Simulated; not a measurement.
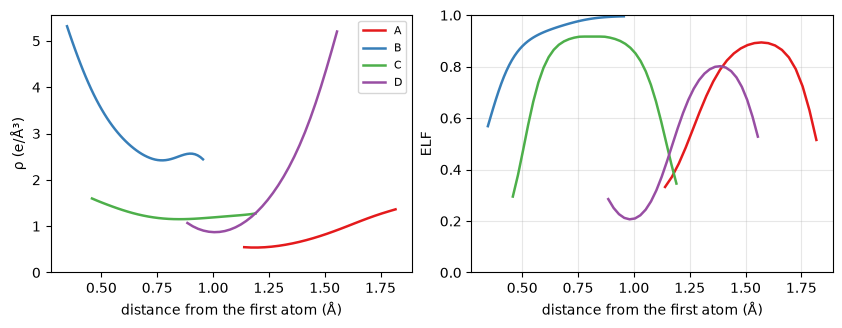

Figure. CH₆O₃SZr. Electron density and ELF along straight lines between neighbouring atoms. The curves leave out the atomic cores.

Geometry: PBE0-D4/def2-SVP; core potentials replace the inner electrons of Zr.

Computed with isolated molecule in a Gaussian basis; Kohn-Sham density functional theory, functional PBE0.

Input file:

```
basis:
  gaussian: {orbitals: def2-SVPD}
crystal:
  periodic: [false, false, false]
  atoms:
    - {symbol: C, position_ang: [-0.665728, -1.302579, 1.594704]}
    - {symbol: O, position_ang: [2.100335, 0.900874, -1.767336]}
    - {symbol: O, position_ang: [-1.019269, 0.146334, -1.777357]}
    - {symbol: O, position_ang: [0.052050, 2.226499, 0.289494]}
    - {symbol: S, position_ang: [0.990131, -1.180011, 0.821313]}
    - {symbol: Zr, position_ang: [0.505716, 0.668667, -0.734187]}
    - {symbol: H, position_ang: [-1.476482, -1.108696, 0.875633]}
    - {symbol: H, position_ang: [-0.789481, -2.327628, 1.971035]}
    - {symbol: H, position_ang: [-0.755663, -0.604749, 2.439046]}
    - {symbol: H, position_ang: [2.834773, 1.128351, -2.335186]}
    - {symbol: H, position_ang: [-1.722842, -0.063010, -2.388544]}
    - {symbol: H, position_ang: [-0.145763, 3.025386, 0.773953]}
total_charge: 0
output: {forces: true, orbitals: {seedname: orbitals}}
hamiltonian: {xc: pbe0}
```

Launched as:

```sh
dft run input.yaml --threads 2 --pin off --max-ram 6090MiB --events-out events.jsonl --progress --plain --runs-dir runs
```

### Which curve belongs to which contact (C–S, O–H, Zr–O and Zr–S)? The first atom named is at distance zero.

Curve A: Zr–S (2.46 Å): ρ at the midpoint is about 0.55 e/Å³; the ELF peaks at about 0.90 in the valence shell of S, 0.9 Å from its nucleus, and is about 0.50 at the midpoint. Curve B: O–H (0.96 Å): the density is about 3.7 e/Å³ at the midpoint; the ELF climbs to about 1 towards the hydrogen, as it does in any bond to H (an ordinary covalent bond to hydrogen). Curve C: C–S (1.83 Å): the density is about 1.2 e/Å³ at the midpoint; the ELF peaks at about 0.90 between the atoms, as expected for a covalent bond. Curve D: Zr–O (1.91 Å): ρ is about 0.9 e/Å³ halfway; the ELF peaks at about 0.80 in the valence shell of O, 0.5 Å from its nucleus, and drops to about 0.20 between the two atoms.

The run behind this (12 atoms in its input) took 11 s (wall time) on 2 threads of Arm Neoverse V1. The host was shared, so the time is rough. The program was a development build.
